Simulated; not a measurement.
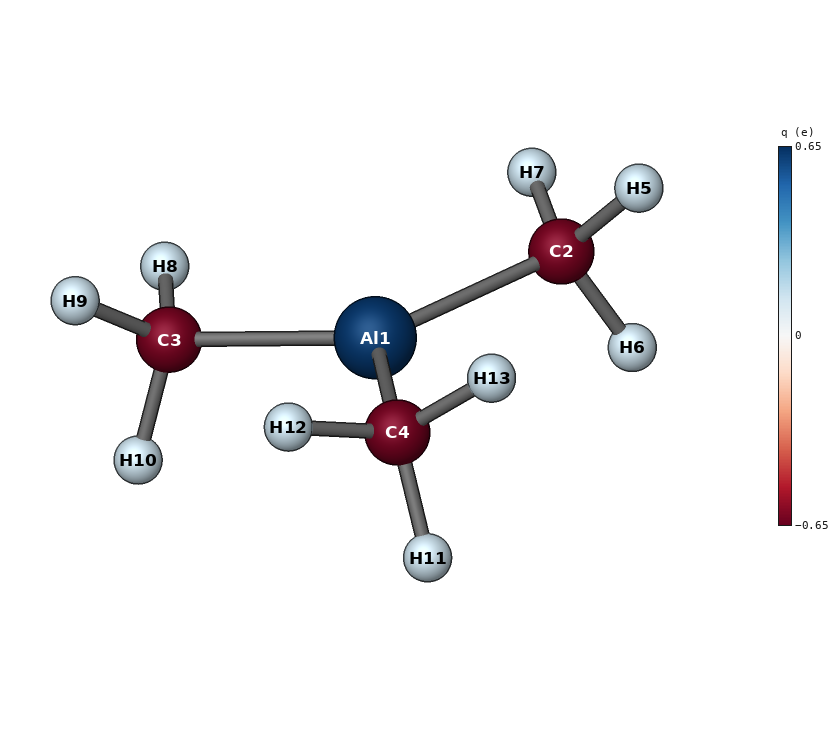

Atoms are coloured by their Mulliken charges. The computed geometry is a stationary point of PBE0-D4/def2-TZVP, a saddle point of order 1. Method: RKS PBE0-D4/def2-TZVP.

Which atom carries the highest charge (most positive or least negative)?

Answer. Al1 (0.63 e).

And the lowest?

Answer. C2, C3, C4 (−0.62 e).

Give the Mulliken charges atom by atom.

```json
{"atom": "Al1", "value (e)": "0.63"}
{"atom": "C2", "value (e)": "−0.62"}
{"atom": "C3", "value (e)": "−0.62"}
{"atom": "C4", "value (e)": "−0.62"}
{"atom": "H5", "value (e)": "0.14"}
{"atom": "H6", "value (e)": "0.14"}
{"atom": "H7", "value (e)": "0.14"}
{"atom": "H8", "value (e)": "0.14"}
{"atom": "H9", "value (e)": "0.14"}
{"atom": "H10", "value (e)": "0.14"}
{"atom": "H11", "value (e)": "0.13"}
{"atom": "H12", "value (e)": "0.14"}
{"atom": "H13", "value (e)": "0.14"}
```

Mulliken values depend strongly on the basis set and can even reverse the polarity of a bond.

Run time: the PBE0-D4/def2-TZVP vibrational analysis behind this (13 atoms in its input) needed 76 s of wall time on one NVIDIA H100 GPU, with 4 threads of AMD EPYC 7R13. The host and GPU were shared, and the program was a development build.
